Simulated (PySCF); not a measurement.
```xyz
8
charge 0, multiplicity 1
Cl    2.2388   -0.4599   -0.0369
C     0.6023    0.0940   -0.0547
C    -0.4680   -0.7981    0.2910
C    -1.6783   -0.1762    0.2170
Se   -1.4342    1.5817   -0.3069
N     0.3493    1.3217   -0.3844
H    -0.3113   -1.8387    0.5741
H    -2.6565   -0.6112    0.4245
```

Work out the structure from the coordinates.

The molecule is C3H2ClNSe. Its SMILES string is `Clc1cc[se]n1`. Independent rings (smallest set): 1 of 5 members, 1 of them aromatic. Among its groups: C–Cl bond. This geometry has Cs symmetry. All atoms lie on one plane. Coordination: 3 C trigonal planar; 1 Se bent; 1 N bent.

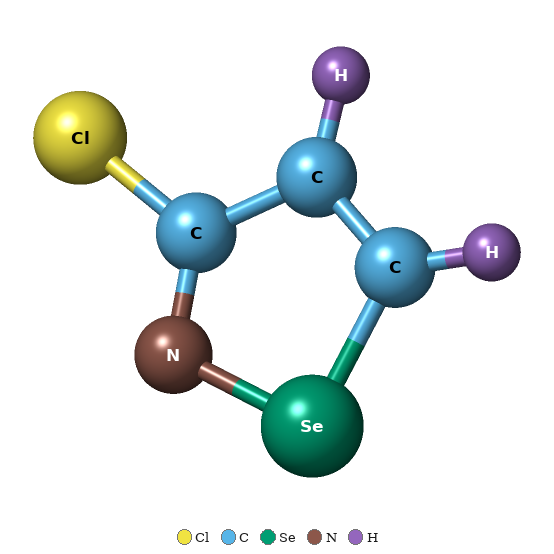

Simulated data, not a measurement (program: PySCF).

The PySCF run behind this (8 atoms in its input) took 14 min on one thread of Arm Neoverse V1, with a peak memory of 3.1 GiB. The host was shared with other jobs, which can slow a run.
